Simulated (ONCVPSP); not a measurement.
# Pseudopotential generation for copper: ONCV, PBE

Aim: build the potential from the settings below, then test how well it stands in for the atom: other configurations, scattering, ghost states and the plane-wave cutoff that it needs.

The numbers are computed with ONCVPSP 4.0.1.1 (patched build) (PBE, scalar-relativistic, spin-unpolarised reference atom).

## Step 1: The atom and the settings

The settings as typed:

- element: copper (Cu, Z = 29)
- type: optimised norm-conserving Vanderbilt (ONCV)
- frozen core: [Ne]
- valence charge: 19
- reference configuration: 3s2 3p6 3d9 4s2
- partial waves: 3s+4s: rc 1.05 bohr, ncon 5, nbas 8, qcut 14.9 1/bohr, 2 projectors; 3p: rc 0.85 bohr, ncon 3, nbas 6, qcut 14.7 1/bohr, 2 projectors, debl 3 Ha; 3d: rc 0.85 bohr, ncon 3, nbas 8, qcut 17.9 1/bohr, 2 projectors, debl 2.9 Ha
- local potential: polynomial inside 0.75 bohr (lpopt 5, dvloc0 2 Ha)
- core correction: polynomial model core, fcfact 0.75

An earlier all-electron run gives the scale for the radii.

All-electron outer shells of the reference configuration (PBE, scalar-relativistic, ld1.x):

```json
{"shell": "2p", "level (eV)": "-922.70", "outermost node (bohr)": "–", "outermost maximum (bohr)": "0.16"}
{"shell": "3s", "level (eV)": "-120.00", "outermost node (bohr)": "0.29", "outermost maximum (bohr)": "0.61"}
{"shell": "3p", "level (eV)": "-77.31", "outermost node (bohr)": "0.26", "outermost maximum (bohr)": "0.62"}
{"shell": "3d", "level (eV)": "-9.52", "outermost node (bohr)": "–", "outermost maximum (bohr)": "0.60"}
{"shell": "4s", "level (eV)": "-5.81", "outermost node (bohr)": "0.88", "outermost maximum (bohr)": "2.16"}
{"shell": "4p", "level (eV)": "-1.17", "outermost node (bohr)": "0.96", "outermost maximum (bohr)": "3.14"}
```

## Step 2: Generation

The input, Cu.dat:

```
# ATOM AND REFERENCE CONFIGURATION
# atsym  z   nc   nv     iexc    psfile
  Cu 29.00    3    4        4      upf
#
#   n    l    f
    1    0    2.00
    2    0    2.00
    2    1    6.00
    3    0    2.00
    3    1    6.00
    3    2    9.00
    4    0    2.00
#
# PSEUDOPOTENTIAL AND OPTIMIZATION
# lmax
    2
#
#   l,   rc,      ep,       ncon, nbas, qcut
    0    1.05    0.00    5    8   14.90
    1    0.85    0.00    3    6   14.70
    2    0.85    0.00    3    8   17.90
#
# LOCAL POTENTIAL
# lloc, lpopt,  rc(5),   dvloc0
    4    5    0.75    2.00
#
# VANDERBILT-KLEINMAN-BYLANDER PROJECTORs
# l, nproj, debl
    0    2    2.70
    1    2    3.00
    2    2    2.90
#
# MODEL CORE CHARGE
# icmod, fcfact, rcfact
    1    0.75    0.00
#
# LOG DERIVATIVE ANALYSIS
# epsh1, epsh2, depsh
   -6.00    5.00    0.04
#
# OUTPUT GRID
# rlmax, drl
    6.00    0.01
#
# TEST CONFIGURATIONS
# ncnf
    4
# nvcnf
#   n    l    f
    4
    3    0    2.00
    3    1    6.00
    3    2   10.00
    4    0    1.00
#
    4
    3    0    2.00
    3    1    6.00
    3    2   10.00
    4    0    0.00
#
    4
    3    0    2.00
    3    1    6.00
    3    2    9.00
    4    0    0.00
#
    4
    3    0    2.00
    3    1    6.00
    3    2    9.00
    4    0    1.00
#
```

Run with:

```bash
oncvpsp.x < Cu.dat > Cu.out
```

The output, Cu.out (without the consistency checks and plot data):

```text
ONCVPSP  (Optimized Norm-Conservinng Vanderbilt PSeudopotential)
scalar-relativistic version 4.0.1.1, modified

#   n    l    f        energy (Ha)
    1    0    2.00    -3.2546576E+02
    2    0    2.00    -3.9257813E+01
    2    1    6.00    -3.3908754E+01
    3    0    2.00    -4.4098237E+00
    3    1    6.00    -2.8409875E+00
    3    2    9.00    -3.4980146E-01
    4    0    2.00    -2.1359831E-01

Reference configufation results
  iterations    32
  all-electron total energy (Ha)   -1.65477676D+03

Begin loop to  construct optimized pseudo wave functions
and semi-local pseudopoentials for all angular momenta

Calculating optimized projector #   1

 for l=   0

    Fraction of norm inside rc  0.894439
    Optimizing pswf for qcut=  14.89 a_B^-1,  ecut= 110.86 Ha
    Residual kinetic energy error=  3.75D-07 Ha

    Energy error per electron        Cutoff
         Ha          eV             Ha
         0.01000     0.27211       60.63
         0.00100     0.02721       75.95
         0.00010     0.00272       88.26
         0.00001     0.00027       98.07

Calculating optimized projector #   2

 for l=   0

    Fraction of norm inside rc  0.028027
    Optimizing pswf for qcut=  14.89 a_B^-1,  ecut= 110.86 Ha
    Residual kinetic energy error=  5.49D-08 Ha

    Energy error per electron        Cutoff
         Ha          eV             Ha
         0.01000     0.27211       40.80
         0.00100     0.02721       61.09
         0.00010     0.00272       77.08
         0.00001     0.00027       89.99

   Wellstate for l =  1  n =  4
     eigenvalue =   0.1590
     asymptotic potential =   0.6590
     half-point radius =  3.8214

Calculating optimized projector #   1

 for l=   1

    Fraction of norm inside rc  0.689861
    Optimizing pswf for qcut=  14.68 a_B^-1,  ecut= 107.71 Ha
    Residual kinetic energy error=  2.91D-06 Ha

    Energy error per electron        Cutoff
         Ha          eV             Ha
         0.01000     0.27211       33.77
         0.00100     0.02721       58.63
         0.00010     0.00272       83.74
         0.00001     0.00027       97.99

Calculating optimized projector #   2

 for l=   1

    Fraction of norm inside rc  0.031332
    Optimizing pswf for qcut=  14.68 a_B^-1,  ecut= 107.71 Ha
    Residual kinetic energy error=  3.14D-07 Ha

    Energy error per electron        Cutoff
         Ha          eV             Ha
         0.01000     0.27211       24.70
         0.00100     0.02721       34.54
         0.00010     0.00272       61.79
         0.00001     0.00027       86.56

   Wellstate for l =  2  n =  5
     eigenvalue =   2.5502
     asymptotic potential =   3.0502
     half-point radius =  3.0566

Calculating optimized projector #   1

 for l=   2

    Fraction of norm inside rc  0.529831
    Optimizing pswf for qcut=  17.92 a_B^-1,  ecut= 160.50 Ha
    Residual kinetic energy error=  2.09D-06 Ha

    Energy error per electron        Cutoff
         Ha          eV             Ha
         0.01000     0.27211      100.85
         0.00100     0.02721      121.25
         0.00010     0.00272      137.21
         0.00001     0.00027      150.42

Calculating optimized projector #   2

 for l=   2

    Fraction of norm inside rc  0.053387
    Optimizing pswf for qcut=  17.92 a_B^-1,  ecut= 160.50 Ha
    Residual kinetic energy error=  8.79D-07 Ha

    Energy error per electron        Cutoff
         Ha          eV             Ha
         0.01000     0.27211       88.15
         0.00100     0.02721      113.01
         0.00010     0.00272      132.25
         0.00001     0.00027      147.49

Construct Vanderbilt / Kleinmman-Bylander projectors

B matrix Hermiticity error, ll=   0
   1   2    4.9336E-04

  Orthonormal projector coefficients  2.8519E+01  1.8462E+00

B matrix Hermiticity error, ll=   1
   1   2    3.6092E-04

  Orthonormal projector coefficients  8.7051E+00  9.8831E-01

B matrix Hermiticity error, ll=   2
   1   2   -3.5185E-04

  Orthonormal projector coefficients -1.8413E+01 -4.3181E+00

Model core correction analysis
  based on d2Exc/dn_idn_j

d2excae - all-electron derivatives

   -4.283663D-02   -3.922658D-02   -2.734978D-02   -1.226453D-03
   -3.938750D-02   -3.720480D-02   -2.612568D-02   -1.079931D-03
   -2.787785D-02   -2.653983D-02   -2.139975D-02   -7.330120D-04
   -1.398827D-03   -1.267012D-03   -9.033201D-04   -6.337860D-05

d2excps - pseudofunction derivatives with no core correction

   -4.278189D-02   -4.002997D-02   -3.072989D-02   -1.246829D-03
   -4.019078D-02   -3.785539D-02   -2.918133D-02   -1.141862D-03
   -3.125770D-02   -2.959531D-02   -2.332659D-02   -9.136305D-04
   -1.419168D-03   -1.328918D-03   -1.083944D-03   -6.537417D-05

rms 2nd derivative error    1.714368E-03

Polynomial model core charge

d2excps - pseudofunction derivatives with core correction

   -4.206669D-02   -3.901497D-02   -2.979858D-02   -1.180878D-03
   -3.917578D-02   -3.651418D-02   -2.803808D-02   -1.059070D-03
   -3.032634D-02   -2.845201D-02   -2.233143D-02   -8.436219D-04
   -1.353191D-03   -1.246096D-03   -1.013906D-03   -6.047386D-05

rms 2nd derivative error    1.155485E-03

Pseudoatom total energy -196.641222

Diagnostic tests using Vanderbilt-Kleinman-Bylander pseudopotentials
  1 or more projectors used as specified by nproj input data

   l    rcore       rmatch      e in        delta e   norm test  slope test

   0   1.0520890   1.0840327  -4.4098237   0.0000160   1.0002293   1.0002325
   0   1.0520890   1.0840327  -0.2135983   0.0000111   1.0000954   1.0000715

   1   0.8533421   0.8792514  -2.8409875  -0.0000305   1.0002171   1.0002879
   1   0.8533421   0.8792514   0.1590125   0.0000718   1.0004851   1.0004851

   2   0.8533421   0.8792514  -0.3498015  -0.0000251   1.0001439   1.0000871
   2   0.8533421   0.8792514   2.5501985  -0.0000357   1.0004575   1.0004575

 Testing for bound ghosts
   n   l    E NL Schr. Eq   E Basis Diag.   E Cutoff

   1   0       -4.409808       -4.409790    238.01
   2   0       -0.213587        0.111322    238.01

   2   1       -2.841018       -2.838964    211.99

   3   2       -0.349827       -0.309750    472.33

 Testing for highly-localized positive-energy ghosts
       l    <radius>/rc     E Basis Diag.   E Cutoff

Test configuration 0

   n   l     f        eae           eps        diff
   1   0  2.0000 -325.46576020
   2   0  2.0000  -39.25781283
   2   1  6.0000  -33.90875409
   3   0  2.0000   -4.40982368   -4.40980765    1.60D-05
   3   1  6.0000   -2.84098750   -2.84101805   -3.05D-05
   3   2  9.0000   -0.34980146   -0.34982655   -2.51D-05
   4   0  2.0000   -0.21359831   -0.21358719    1.11D-05

    Total energies and differences
      AE_ref= -1.65477676D+03  AE_tst= -1.65477676D+03  dif=  0.00D+00
      PS_ref= -1.96641222D+02  PS_tst= -1.96641222D+02  dif= -1.31D-12
      PSP excitation error=  1.31D-12

Test configuration 1

   n   l     f        eae           eps        diff
   1   0  2.0000 -325.27451999
   2   0  2.0000  -39.04522397
   2   1  6.0000  -33.69828223
   3   0  2.0000   -4.21529237   -4.21475701    5.35D-04
   3   1  6.0000   -2.65123870   -2.65064104    5.98D-04
   3   2 10.0000   -0.18516466   -0.18519767   -3.30D-05
   4   0  1.0000   -0.16941097   -0.16934859    6.24D-05

    Total energies and differences
      AE_ref= -1.65477676D+03  AE_tst= -1.65484922D+03  dif= -7.25D-02
      PS_ref= -1.96641222D+02  PS_tst= -1.96713701D+02  dif= -7.25D-02
      PSP excitation error=  1.23D-05

Test configuration 2

   n   l     f        eae           eps        diff
   1   0  2.0000 -325.59186900
   2   0  2.0000  -39.35290449
   2   1  6.0000  -34.00678728
   3   0  2.0000   -4.53200588   -4.53122835    7.78D-04
   3   1  6.0000   -2.96913099   -2.96822964    9.01D-04
   3   2 10.0000   -0.50194273   -0.50198169   -3.90D-05

    Total energies and differences
      AE_ref= -1.65477676D+03  AE_tst= -1.65454971D+03  dif=  2.27D-01
      PS_ref= -1.96641222D+02  PS_tst= -1.96414307D+02  dif=  2.27D-01
      PSP excitation error=  1.32D-04

Test configuration 3

   n   l     f        eae           eps        diff
   1   0  2.0000 -326.21755518
   2   0  2.0000  -39.99094519
   2   1  6.0000  -34.64342349
   3   0  2.0000   -5.15541721   -5.15508926    3.28D-04
   3   1  6.0000   -3.58743895   -3.58703466    4.04D-04
   3   2  9.0000   -1.08881248   -1.08896655   -1.54D-04

    Total energies and differences
      AE_ref= -1.65477676D+03  AE_tst= -1.65376575D+03  dif=  1.01D+00
      PS_ref= -1.96641222D+02  PS_tst= -1.95630200D+02  dif=  1.01D+00
      PSP excitation error= -1.98D-05

Test configuration 4

   n   l     f        eae           eps        diff
   1   0  2.0000 -325.81263456
   2   0  2.0000  -39.59730067
   2   1  6.0000  -34.24885343
   3   0  2.0000   -4.75494132   -4.75479381    1.48D-04
   3   1  6.0000   -3.18662909   -3.18647903    1.50D-04
   3   2  9.0000   -0.69298089   -0.69305590   -7.50D-05
   4   0  1.0000   -0.49961358   -0.49957620    3.74D-05

    Total energies and differences
      AE_ref= -1.65477676D+03  AE_tst= -1.65442365D+03  dif=  3.53D-01
      PS_ref= -1.96641222D+02  PS_tst= -1.96288103D+02  dif=  3.53D-01
      PSP excitation error= -1.49D-05
```

Wall time 3.4 s (1 thread of AMD EPYC 9R45, shared host).

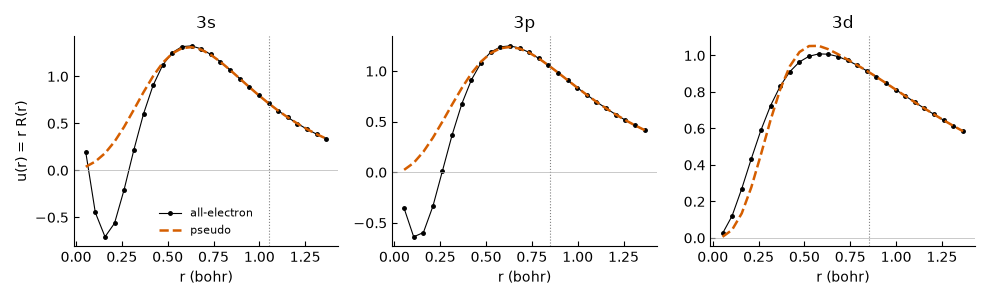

Bound waves of the atom and their pseudo partners (3s, 3p, 3d), with the matching radii dotted. The curves join 26 sampled radii, too few to resolve the innermost nodes.

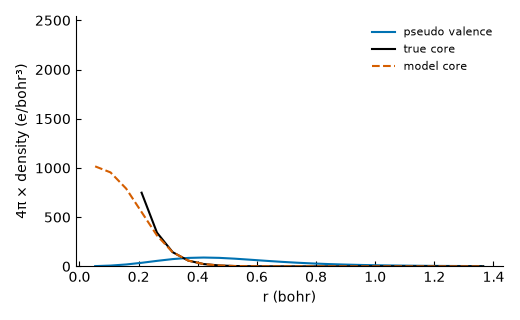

Valence density, true core and model core. The true core is left out near the nucleus, where the program caps it.

## Step 3: Transferability, from the output's test configurations

Excitation and ionisation energies from 3s2 3p6 3d9 4s2, with the error of the potential.

```csv
valence configuration,charge,ΔE all-electron (eV),error AE − PS (meV)
3s2 3p6 3d10 4s1,0,-1.972,+0.3
3s2 3p6 3d10 4s0,+1,6.178,+3.6
3s2 3p6 3d9 4s0,+2,27.511,-0.5
3s2 3p6 3d9 4s1,+1,9.608,-0.4
```

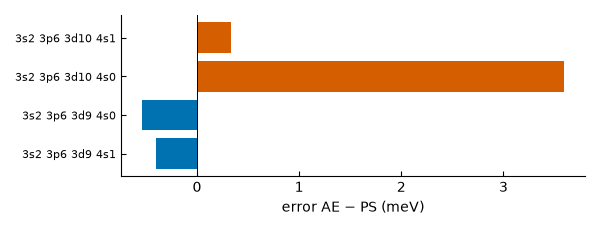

Error of the potential in each test configuration.

## Step 4: Logarithmic derivatives

Taken from the files of the generation run. The phase is arctan(r·R′/R) of the radial function R, unwrapped, with energies in Ha. A pole is an energy at which the radial function vanishes at the test radius. The pseudo phase is shifted by a multiple of π to meet the all-electron one at the reference energy. Levels narrower than the energy grid can be missing from the poles. The last column is the largest difference on the grid between −0.5 and +0.5 Ha.

```tsv
channel	radius (bohr)	reference (Ha)	poles AE	poles PS	window around the reference with phases within 0.05 rad (Ha)	largest difference near zero (rad)
s	1.06	-0.21	-2.88	-2.88	the whole range	0.000
p	0.86	-2.84	1.72	1.72	the whole range	0.000
d	0.86	-0.35	3.33	3.33	the whole range	0.000
```

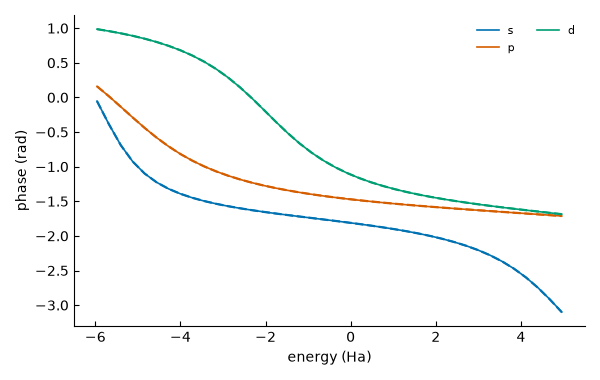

All-electron (solid) and pseudo (dashed) phases against energy.

## Step 5: Convergence and ghost test

From the same output: the cutoffs (Ha) at which the residual kinetic energy of the hardest occupied pseudo-wave falls to 1 and 0.1 mHa per electron are 121 Ha and 137 Ha.

The program's own ghost test: no bound ghost flagged; no localised positive-energy state flagged.

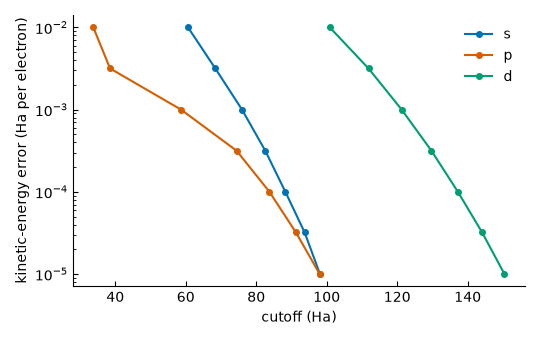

Convergence profile of the first projector's wave in each channel.

## Step 6: Summary of results

| quantity | value |
| --- | --- |
| cutoffs for 1 and 0.1 mHa per electron, occupied waves | 121 Ha and 137 Ha |
| bound ghosts | none found |
| GHOST(+) flags | none at low energy |
| largest test error (AE − PS) | +3.6 meV, for 3s2 3p6 3d10 4s0 |
| largest phase difference near zero energy, channels read | 0.000 rad |
| rms error of d²Exc/dn², without and with the model core | 1.71 and 1.16 mHa |

In words: The worst unpolarised test, 3s2 3p6 3d10 4s0, is off by 3.6 meV on 6.2 eV; by total energies transferability rates as very good. It counts as very hard, with 121 Ha needed at the looser tolerance. At the looser tolerance the 3d wave is the slowest; 3s needs 76 Ha. No bound ghost shows below the valence levels. Near zero energy the phases of the channels with partial waves agree within 0.001 rad.
